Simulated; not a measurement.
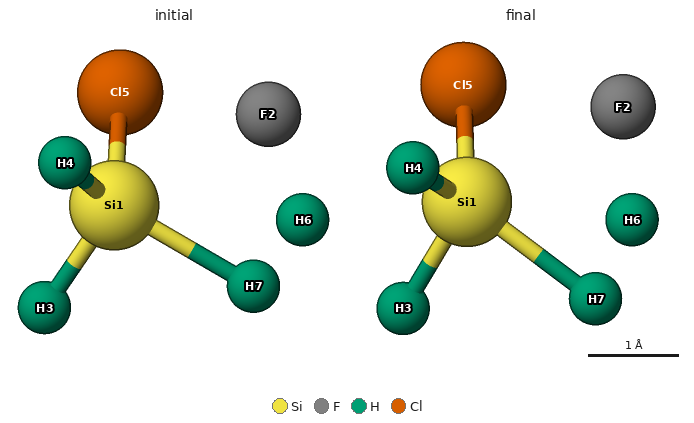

The structure of SiH₄ClF before (left) and after (right) a constrained relaxation, at one scale.

The picture is a ball-and-stick view, seen at a tilt.

The reaction that was planned forms Si1–H7, F2–H6 and breaks Si1–F2, H6–H7 (atoms numbered from 1 in input order).

These are results of an electronic-structure code, RKS PBE0-D4/def2-SVP, not measurements. Settings: held fixed: the distance between atoms 1 (Si) and 7 (H), the distance between atoms 2 (F) and 6 (H), the distance between atoms 1 (Si) and 2 (F), the distance between atoms 6 (H) and 7 (H), counting from 1; force threshold 0.04 eV/Å; at most 150 steps.

Summarise the run.

Answer. After 5 geometry steps the energy has fallen by 25.2 kJ/mol. The largest force component left free by the constraints goes from 1.1 to 0.036 eV/Å. The forces were under the threshold at step 3 (counted from 0), but the run went on from there. The atom that moves furthest after the best rigid fit is H6 (0.20 Å). Largest moves by element: H 0.20 Å, F 0.15 Å, Cl 0.10 Å, Si 0.08 Å. Among the contacts that change: Si1–H6 2.167 → 1.913 Å, Si1–Cl5 1.989 → 2.042 Å, Si1–H4 1.443 → 1.476 Å, Si1–H3 1.465 → 1.493 Å. Bond angles that change, for instance: Cl5–Si1–H7 106.1° → 115.4°, H3–Si1–H7 93.6° → 85.0°, H4–Si1–H7 121.0° → 116.9°.

Time and hardware: the PBE0-D4/def2-SVP run behind this (7 atoms in its input) needed 8.5 s (wall time) on 2 threads of Arm Neoverse V1. The command was `dft run in.yaml --threads 2 --pin off --events-out ev --progress --plain --max-ram 4352MiB`. The host was shared, and the program was a development build.
